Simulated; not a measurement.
# A thicker film of LiF (001) from two thinner ones

In a field along its normal an insulating film takes a dipole p. Written as a length, p/(ε₀AE), it should grow by 1 − 1/ε for each ångström added.

**Method.** Plane waves with PAW datasets (the program's set soft_2), r2SCAN; rocksalt films relaxed at a bulk in-plane lattice constant near the measured one, then held in weak fields of both signs with a dipole correction (A is the cell's area, E the outer field).

| run | distance between the outer atoms (Å) | p/(ε₀AE) (Å) |
| --- | --- | --- |
| 3 units | 3.998 | 3.288 |
| 5 units | 7.963 | 5.252 |
| 8 units | 13.909 | ? |

Q: Estimate the withheld value from the rows shown.

Two rows fix a line: slope = (5.252 − 3.288) / (7.963 − 3.998) = 0.4953, intercept 1.3079. That slope means ε = 1/(1 − 0.4953) = 1.98. At 13.909 it gives 0.4953 × 13.909 + 1.3079 = 8.197 Å, beyond the rows fitted. Rounding of the rows alone allows about ±0.003 Å there; two rows can't show whether the line holds.

The run itself gives 8.200 Å: a miss of +0.003 Å, or 0.0 % of the value. The length is met to within 1 %, though ε is more sensitive than the length: the two thickest films give ε = 1.98.

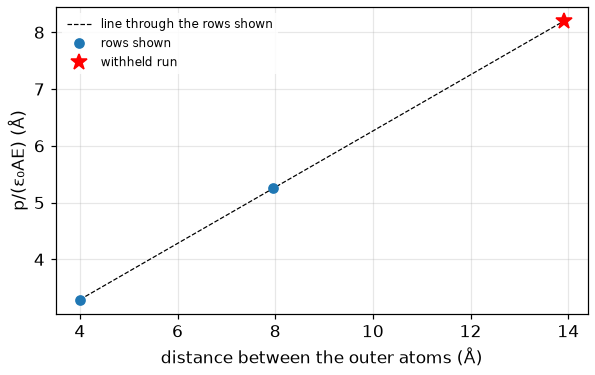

The fit and the withheld run.

**Limits.** This is the electronic response alone. A unit is one step of the cut along the normal (a plane, a pair of planes or a cell), and the layers relax along it, away from their bulk spacing where the functional's lattice constant differs from the one held.

Measured cost of this study's runs, whether or not they are used above (r2SCAN, LiF, k-mesh 10×10×1, cutoff 500 eV), all on 4 threads of Arm Neoverse V1, shared host:

| run | atoms | runs | wall time |
| --- | --- | --- | --- |
| relaxation of atoms | 6 | 3 | 23 to 24 s each |
| SCF | 6 | 3 | 6.3 to 6.5 s each |
| relaxation of atoms | 10 | 3 | 35 to 43 s each |
| SCF | 10 | 3 | 12 to 13 s each |
| relaxation of atoms | 16 | 3 | 78 to 98 s each |
| SCF and DOS | 16 | 1 | 32 s |
| SCF | 16 | 2 | 33 s each |
